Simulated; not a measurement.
Single-point calculation of Sn22Cu2O48 (part 1 of 2)

Sn22Cu2O48 (defect cell, 72 atoms in the cell), computed with DFT, HSE06, PAW, plane waves (unnamed code).

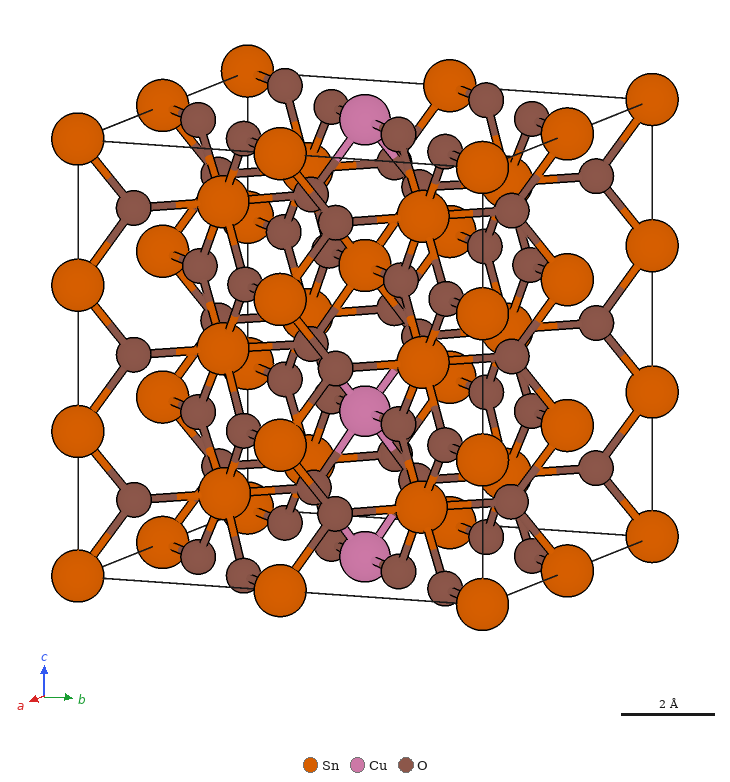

Figure 1. The structure as given in the input (ball-and-stick view of the cell of the calculation, seen slightly off an axis). Near neighbours in the crystal (not all of them lie inside the picture): Sn has 6 O at 2.05 to 2.15 Å; Cu has 6 O at 1.93 to 2.02 Å; O has 3 Sn at 2.05 to 2.15 Å; O has 1 Cu at 1.93 to 2.02 Å and 2 Sn at 2.07 to 2.12 Å; O has 2 Cu at 2.00 to 2.01 Å and 1 Sn at 2.10 Å.

## Key numbers

| quantity | value |
| --- | --- |
| outcome | converged |
| electrons treated | 634 |
| free energy | −173083.1444 eV |
| Fermi energy | 8.330 eV |
| largest force (length of the vector) | 0.395 eV/Å |
| hardware | 8 threads of Intel Xeon, 16 GiB of memory available, shared host |
| wall time | 19 min (CPU time 2.3 h) |
| peak memory | 6.6 GiB |

## Remarks

Warnings of the run: the gap may close elsewhere in the zone; no lower state was ruled out. The k-point mesh may be coarse for a cell of this size, so the results may not be converged.

## Input
```yaml
crystal:
  lattice:
    - [9.538092, 0.000000, 0.000000]
    - [0.000000, 9.538092, 0.000000]
    - [0.000000, 0.000000, 9.636303]
  atoms:
    - { symbol: Sn, position: [0.000566, 0.999561, 0.001377] }
    - { symbol: Sn, position: [0.000689, 0.999684, 0.332120] }
    - { symbol: Sn, position: [0.000626, 0.999609, 0.666755] }
    - { symbol: Sn, position: [0.000668, 0.499623, 0.000415] }
    - { symbol: Sn, position: [0.000515, 0.499667, 0.333092] }
    - { symbol: Sn, position: [0.000605, 0.499636, 0.666745] }
    - { symbol: Sn, position: [0.500582, 0.999733, 0.000411] }
    - { symbol: Sn, position: [0.500616, 0.999574, 0.333095] }
    - { symbol: Sn, position: [0.500607, 0.999638, 0.666755] }
    - { symbol: Sn, position: [0.500619, 0.499629, 0.666754] }
    - { symbol: Sn, position: [0.261274, 0.260342, 0.166784] }
    - { symbol: Sn, position: [0.253460, 0.252511, 0.499733] }
    - { symbol: Sn, position: [0.253503, 0.252552, 0.833967] }
    - { symbol: Sn, position: [0.255816, 0.744411, 0.166726] }
    - { symbol: Sn, position: [0.253294, 0.747008, 0.498525] }
    - { symbol: Sn, position: [0.253223, 0.746932, 0.834939] }
    - { symbol: Sn, position: [0.745426, 0.254816, 0.166770] }
    - { symbol: Sn, position: [0.748042, 0.252284, 0.498561] }
    - { symbol: Sn, position: [0.747942, 0.252226, 0.834965] }
    - { symbol: Sn, position: [0.739917, 0.738978, 0.166709] }
    - { symbol: Sn, position: [0.747691, 0.746740, 0.499537] }
    - { symbol: Sn, position: [0.747747, 0.746776, 0.833763] }
    - { symbol: Cu, position: [0.500676, 0.499693, 0.000250] }
    - { symbol: Cu, position: [0.500564, 0.499562, 0.333282] }
    - { symbol: O, position: [0.159522, 0.158603, 0.002656] }
    - { symbol: O, position: [0.159552, 0.158609, 0.331020] }
    - { symbol: O, position: [0.154801, 0.153779, 0.666880] }
    - { symbol: O, position: [0.152785, 0.653316, 0.000978] }
    - { symbol: O, position: [0.152683, 0.653429, 0.332518] }
    - { symbol: O, position: [0.156006, 0.651221, 0.666675] }
    - { symbol: O, position: [0.654296, 0.151813, 0.001009] }
    - { symbol: O, position: [0.654429, 0.151676, 0.332543] }
    - { symbol: O, position: [0.652206, 0.155021, 0.666710] }
    - { symbol: O, position: [0.643529, 0.642427, 0.998050] }
    - { symbol: O, position: [0.643346, 0.642355, 0.335335] }
    - { symbol: O, position: [0.653298, 0.652374, 0.666690] }
    - { symbol: O, position: [0.357906, 0.356840, 0.998158] }
    - { symbol: O, position: [0.357715, 0.356871, 0.335442] }
    - { symbol: O, position: [0.347895, 0.346917, 0.666803] }
    - { symbol: O, position: [0.346800, 0.847591, 0.000947] }
    - { symbol: O, position: [0.346942, 0.847443, 0.332490] }
    - { symbol: O, position: [0.349042, 0.844223, 0.666786] }
    - { symbol: O, position: [0.848557, 0.345805, 0.000985] }
    - { symbol: O, position: [0.848447, 0.345936, 0.332516] }
    - { symbol: O, position: [0.845250, 0.348014, 0.666819] }
    - { symbol: O, position: [0.841619, 0.840706, 0.002476] }
    - { symbol: O, position: [0.841649, 0.840690, 0.330834] }
    - { symbol: O, position: [0.846428, 0.845458, 0.666629] }
    - { symbol: O, position: [0.100716, 0.405914, 0.166809] }
    - { symbol: O, position: [0.097323, 0.403005, 0.499890] }
    - { symbol: O, position: [0.097476, 0.403132, 0.833583] }
    - { symbol: O, position: [0.098505, 0.901750, 0.166750] }
    - { symbol: O, position: [0.098003, 0.902432, 0.498766] }
    - { symbol: O, position: [0.097791, 0.902219, 0.834722] }
    - { symbol: O, position: [0.589709, 0.410555, 0.166793] }
    - { symbol: O, position: [0.594529, 0.405042, 0.495662] }
    - { symbol: O, position: [0.595229, 0.405794, 0.837879] }
    - { symbol: O, position: [0.594291, 0.899489, 0.166693] }
    - { symbol: O, position: [0.597155, 0.902814, 0.499918] }
    - { symbol: O, position: [0.597206, 0.902880, 0.833622] }
    - { symbol: O, position: [0.406889, 0.099813, 0.166823] }
    - { symbol: O, position: [0.403984, 0.096396, 0.499880] }
    - { symbol: O, position: [0.404104, 0.096529, 0.833581] }
    - { symbol: O, position: [0.411527, 0.588704, 0.166704] }
    - { symbol: O, position: [0.406044, 0.593498, 0.495641] }
    - { symbol: O, position: [0.406709, 0.594176, 0.837870] }
    - { symbol: O, position: [0.902723, 0.097465, 0.166755] }
    - { symbol: O, position: [0.903430, 0.096975, 0.498785] }
    - { symbol: O, position: [0.903231, 0.096793, 0.834722] }
    - { symbol: O, position: [0.900493, 0.593406, 0.166690] }
    - { symbol: O, position: [0.903759, 0.596203, 0.499921] }
    - { symbol: O, position: [0.903877, 0.596269, 0.833611] }
  symmetry: { detect: false }
kpoints:
  mp_grid: { grid: [1, 1, 1], shift: [0.25, 0.25, 0.25] }
hamiltonian:
  xc: hse06
scf:
  occupations: { method: fermi_dirac, width: 0.01 }
output:
  forces: true
  eigenvalues: true
  populations: true
  eigenstates: { kpoints: [[0.25, 0.25, 0.25]], e_range: [-6.0, 6.0], localisation: true }
```

Launch command:
```bash
dft run in.yaml --threads 8 --pin off --max-ram 15200MiB --runs-dir r --events-out ev --progress --plain
```

## Log
```
Pseudopotentials: kind: paw
Functional definition: HSE06
  parameter a = 0.25
  parameter omega = 0.11/bohr
  exchange = pbe_x - a*pbe_x_sr(omega) + a*exact_x_sr(omega)
  correlation = pbe_c
Crystal: 72 atoms, lattice volume = 876.665 Å³
Basis set: ecut = 420 eV, 17113 PW (Γ), exchange–correlation on 128×128×144 points (8 copies of the dense FFT grid, shifted against one another)
Bands: 389, of which v1, the nominal top of the filled ones, is band 317 counted from 1 (316 counted from 0)
Symmetry: 1 space group operations
k-points: 1
Non-local potential: Sn, projectors of the file, l = 0: 2, l = 1: 2, l = 2: 2, l = 3: 2
Non-local potential: Cu, projectors of the file, l = 0: 3, l = 1: 2, l = 2: 3, l = 3: 1
Non-local potential: O, projectors of the file, l = 0: 2, l = 1: 2, l = 2: 1
PAW form: soft (Blöchl's): semilocal exchange-correlation on the pseudo side does not see the compensation charge
PAW frozen core: Sn, regenerated for the run's functional, and the local potential with it (the file was generated under x = pbe(κ = 0.804, μ = 0.2195149727645171), c = pbe(β = 0.06672455060314922))
PAW frozen core: Cu, regenerated for the run's functional, and the local potential with it (the file was generated under x = pbe(κ = 0.804, μ = 0.2195149727645171), c = pbe(β = 0.06672455060314922))
PAW frozen core: O, regenerated for the run's functional, and the local potential with it (the file was generated under x = pbe(κ = 0.804, μ = 0.2195149727645171), c = pbe(β = 0.06672455060314922))
PAW one-centre angular grid: Sn, 590 points (default); XC on 64 Gauss nodes
PAW one-centre angular grid: Cu, 590 points (default); XC on 64 Gauss nodes
PAW one-centre angular grid: O, 110 points (default); XC on 96 Gauss nodes
Initial density: superposition of atomic densities (neutral atoms: chi_scale 0, normalization atom), corrected by the library's trained network
Initial wavefunctions: pseudopotential atomic-orbital guess
Functional: x = pbe(κ = 0.804, μ = 0.2195149727645171), c = pbe(β = 0.06672455060314922), warm-up for x = pbe(κ = 0.804, μ = 0.2195149727645171) + 0.25 (exact − pbe) at short range (hse, ω = 0.20786987370883472 Å⁻¹), c = pbe(β = 0.06672455060314922); HSE06 as pw.x's `hse` composes it (authors' and Libxc's form: `xc: wpbeh`)
SCF iter   1: F=—  HF=-173006.459790 eV  |F-HF|=—  |Δ(HF+E_count)|=         —  Δρ=2.31e-2  dr2=4.51e0  ethr=1.77e-3  ⟨swp⟩=7.0  Hψ=1745  notcnv=0
preconditioner: auto → none  [insulator: Δε(μ)=0.188 eV  Ē_g=18.752 eV  σ=0.010 eV  W_gap=1.00  n_scr=250 (ndim 8)  ℏωp=31.2 eV  f_vac=0.037  D(μ)=0.03/eV (n_scr^D=0)]
SCF iter   2: F=—  HF=-173015.312924 eV  |F-HF|=—  |Δ(HF+E_count)|=    8.85e0  Δρ=9.16e-2  dr2=1.13e2  ethr=7.11e-4  ⟨swp⟩=8.0  Hψ=1143  notcnv=0  recentre
SCF iter   3: F=—  HF=-173006.226411 eV  |F-HF|=—  |Δ(HF+E_count)|=    9.09e0  Δρ=1.07e-2  dr2=1.73e0  ethr=7.11e-4  ⟨swp⟩=14.0  Hψ=1125  notcnv=0  defer=2
SCF iter   4: F=—  HF=-173006.046356 eV  |F-HF|=—  |Δ(HF+E_count)|=   1.80e-1  Δρ=6.23e-3  dr2=5.24e-1  ethr=2.73e-4  ⟨swp⟩=4.0  Hψ=795  notcnv=0  defer=2
SCF iter   5: F=—  HF=-173005.982372 eV  |F-HF|=—  |Δ(HF+E_count)|=   6.40e-2  Δρ=4.96e-3  dr2=2.72e-1  ethr=8.27e-5  ⟨swp⟩=10.0  Hψ=910  notcnv=0  defer=2
SCF iter   6: F=—  HF=-173005.990562 eV  |F-HF|=—  |Δ(HF+E_count)|=   8.19e-3  Δρ=1.04e-2  dr2=1.01e0  ethr=4.29e-5  ⟨swp⟩=19.0  Hψ=970  notcnv=0  defer=1  recentre
SCF iter   7: F=—  HF=-173005.957638 eV  |F-HF|=—  |Δ(HF+E_count)|=   3.29e-2  Δρ=4.02e-3  dr2=1.22e-1  ethr=4.29e-5  ⟨swp⟩=5.0  Hψ=812  notcnv=0  defer=1
SCF iter   8: F=—  HF=-173005.972404 eV  |F-HF|=—  |Δ(HF+E_count)|=   1.48e-2  Δρ=7.44e-3  dr2=4.51e-1  ethr=1.92e-5  ⟨swp⟩=5.0  Hψ=834  notcnv=0  defer=1  recentre
SCF iter   9: F=—  HF=-173005.951327 eV  |F-HF|=—  |Δ(HF+E_count)|=   2.11e-2  Δρ=1.37e-3  dr2=1.57e-2  ethr=1.92e-5  ⟨swp⟩=5.0  Hψ=788  notcnv=0  defer=1
SCF iter  10: F=—  HF=-173005.950884 eV  |F-HF|=—  |Δ(HF+E_count)|=   4.44e-4  Δρ=9.16e-4  dr2=6.25e-3  ethr=2.48e-6  ⟨swp⟩=20.0  Hψ=910  notcnv=1  defer=1
SCF iter  11: F=—  HF=-173005.950497 eV  |F-HF|=—  |Δ(HF+E_count)|=   3.86e-4  Δρ=4.73e-4  dr2=1.64e-3  ethr=9.86e-7  ⟨swp⟩=9.0  Hψ=808  notcnv=0  defer=3
SCF iter  12: F=—  HF=-173005.950381 eV  |F-HF|=—  |Δ(HF+E_count)|=   1.16e-4  Δρ=2.02e-4  dr2=2.06e-4  ethr=2.59e-7  ⟨swp⟩=5.0  Hψ=721  notcnv=0  defer=1
SCF iter  13: F=—  HF=-173005.950373 eV  |F-HF|=—  |Δ(HF+E_count)|=   7.64e-6  Δρ=2.10e-4  dr2=3.14e-4  ethr=3.24e-8  ⟨swp⟩=6.0  Hψ=829  notcnv=0  defer=1
SCF iter  14: F=—  HF=-173005.950354 eV  |F-HF|=—  |Δ(HF+E_count)|=   1.94e-5  Δρ=7.25e-5  dr2=3.96e-5  ethr=3.24e-8  ⟨swp⟩=4.0  Hψ=714  notcnv=0  defer=1
SCF iter  15: F=—  HF=-173005.950355 eV  |F-HF|=—  |Δ(HF+E_count)|=   1.43e-6  Δρ=9.52e-5  dr2=8.02e-5  ethr=6.24e-9  ⟨swp⟩=4.0  Hψ=717  notcnv=0  defer=1
SCF iter  16: F=—  HF=-173005.950353 eV  |F-HF|=—  |Δ(HF+E_count)|=   2.22e-6  Δρ=2.71e-5  dr2=4.37e-6  ethr=6.24e-9  ⟨swp⟩=3.0  Hψ=709  notcnv=0  defer=1
SCF iter  17: F=—  HF=-173005.950353 eV  |F-HF|=—  |Δ(HF+E_count)|=   1.33e-7  Δρ=1.64e-5  dr2=1.64e-6  ethr=6.89e-10  ⟨swp⟩=4.0  Hψ=711  notcnv=0  defer=1
SCF iter  18: F=—  HF=-173005.950353 eV  |F-HF|=—  |Δ(HF+E_count)|=   1.16e-7  Δρ=1.98e-5  dr2=3.01e-6  ethr=2.59e-10  ⟨swp⟩=4.0  Hψ=714  notcnv=0  defer=1
SCF iter  19: F=—  HF=-173005.950353 eV  |F-HF|=—  |Δ(HF+E_count)|=   5.54e-8  Δρ=8.92e-6  dr2=5.16e-7  ethr=2.59e-10  ⟨swp⟩=4.0  Hψ=712  notcnv=0  defer=1
SCF iter  20: F=—  HF=-173005.950353 eV  |F-HF|=—  |Δ(HF+E_count)|=   4.51e-9  Δρ=5.27e-6  dr2=1.67e-7  ethr=8.14e-11  ⟨swp⟩=3.0  Hψ=709  notcnv=0  defer=1
Initial density: handed on by an earlier stage of this run
Initial wavefunctions: those handed on with the density
Functional: x = pbe(κ = 0.804, μ = 0.2195149727645171) + 0.25 (exact − pbe) at short range (hse, ω = 0.20786987370883472 Å⁻¹), c = pbe(β = 0.06672455060314922); HSE06 as pw.x's `hse` composes it (authors' and Libxc's form: `xc: wpbeh`)
Exchange kernel: α = 0.2500, screened, ω = 0.2079 Å⁻¹, Wigner–Seitz truncation, v(0) = 883.5903 eV·Å³, q-mesh 1×1×1, nearest image of the exchange supercell L = 9.54 Å, pair-density grid 48×48×48, without the augmentation charges, whose exchange is taken in its separable form (sized by the pseudopotential files, 64×64×72 at the most), smooth part of the exchange summed in real space on grids 66×66
Frozen-core exchange: fock
preconditioner: auto → none  [insulator: Δε(μ)=0.696 eV  Ē_g=21.399 eV  σ=0.010 eV  W_gap=1.00  n_scr=250 (ndim 8)  ℏωp=31.2 eV  f_vac=0.035  D(μ)=0.00/eV (n_scr^D=0)]
Mixer restart at iter 12: flushing history
hybrid outer 1: dexx = +5.085e-1 eV, tail = 1.61e-3 eV
preconditioner: auto → none  [insulator: Δε(μ)=0.960 eV  Ē_g=21.438 eV  σ=0.010 eV  W_gap=1.00  n_scr=250 (ndim 8)  ℏωp=31.2 eV  f_vac=0.041  D(μ)=0.00/eV (n_scr^D=0)]
hybrid outer 2: dexx = +4.546e-5 eV, tail = 1.70e-5 eV, Δε = 6.79e-3 eV (about 8.14e-3 eV left of the loop's levels), ΔF = 1.38e-2 eV/Å (tail 3.50e-1)
preconditioner: auto → none  [insulator: Δε(μ)=0.959 eV  Ē_g=21.438 eV  σ=0.010 eV  W_gap=1.00  n_scr=250 (ndim 8)  ℏωp=31.2 eV  f_vac=0.041  D(μ)=0.00/eV (n_scr^D=0)]
hybrid outer 3: dexx = +1.564e-6 eV, tail = 1.07e-7 eV, Δε = 3.13e-4 eV (about 5.09e-4 eV left of the loop's levels), ΔF = 6.17e-4 eV/Å (tail 1.83e-3)
hybrid outer 4: dexx = +2.080e-5 eV, tail = 6.18e-7 eV, Δε = 3.13e-5 eV (about 3.65e-5 eV left of the loop's levels), ΔF = 2.92e-4 eV/Å (tail 3.62e-3)
hybrid outer 5: dexx = +4.595e-4 eV, tail = 1.93e-4 eV, Δε = 9.27e-4 eV (about 4.11e-3 eV left of the loop's levels), ΔF = 1.89e-3 eV/Å (tail 3.95e-2)
Mixer restart at iter 16: flushing history
Mixer restart at iter 24: flushing history
hybrid outer 6: dexx = +4.457e-4 eV, tail = 2.05e-5 eV, Δε = 1.66e-3 eV (about 2.41e-3 eV left of the loop's levels), ΔF = 2.05e-3 eV/Å (tail 1.82e-2)
hybrid outer 7: dexx = +5.270e-3 eV, tail = 4.08e-3 eV, Δε = 9.41e-3 eV (about 5.68e-2 eV left of the loop's levels), ΔF = 7.35e-3 eV/Å (tail 1.29e-1)
preconditioner: auto → none  [insulator: Δε(μ)=0.963 eV  Ē_g=21.438 eV  σ=0.010 eV  W_gap=1.00  n_scr=250 (ndim 8)  ℏωp=31.2 eV  f_vac=0.041  D(μ)=0.00/eV (n_scr^D=0)]
hybrid outer 8: dexx = +3.937e-6 eV, tail = 2.21e-4 eV, Δε = 8.06e-3 eV (about 3.72e-1 eV left of the loop's levels), ΔF = 2.71e-3 eV/Å (tail 1.89e-1)
preconditioner: auto → none  [insulator: Δε(μ)=0.964 eV  Ē_g=21.438 eV  σ=0.010 eV  W_gap=1.00  n_scr=250 (ndim 8)  ℏωp=31.2 eV  f_vac=0.041  D(μ)=0.00/eV (n_scr^D=0)]
hybrid outer 9: dexx = +4.900e-7 eV, tail = 2.27e-5 eV, Δε = 1.70e-3 eV (about 7.85e-2 eV left of the loop's levels), ΔF = 1.09e-3 eV/Å (tail 7.58e-2)
hybrid outer 10: dexx = +2.649e-7 eV, tail = 1.61e-5 eV, Δε = 6.03e-4 eV (about 2.78e-2 eV left of the loop's levels), ΔF = 3.62e-4 eV/Å (tail 4.87e-2)
hybrid outer 11: dexx = +6.752e-4 eV, tail = 7.10e-4 eV, Δε = 2.61e-3 eV (about 5.19e-1 eV left of the loop's levels), ΔF = 4.01e-3 eV/Å (tail 7.96e-1)
preconditioner: auto → none  [insulator: Δε(μ)=0.966 eV  Ē_g=21.438 eV  σ=0.010 eV  W_gap=1.00  n_scr=250 (ndim 8)  ℏωp=31.2 eV  f_vac=0.041  D(μ)=0.00/eV (n_scr^D=0)]
```
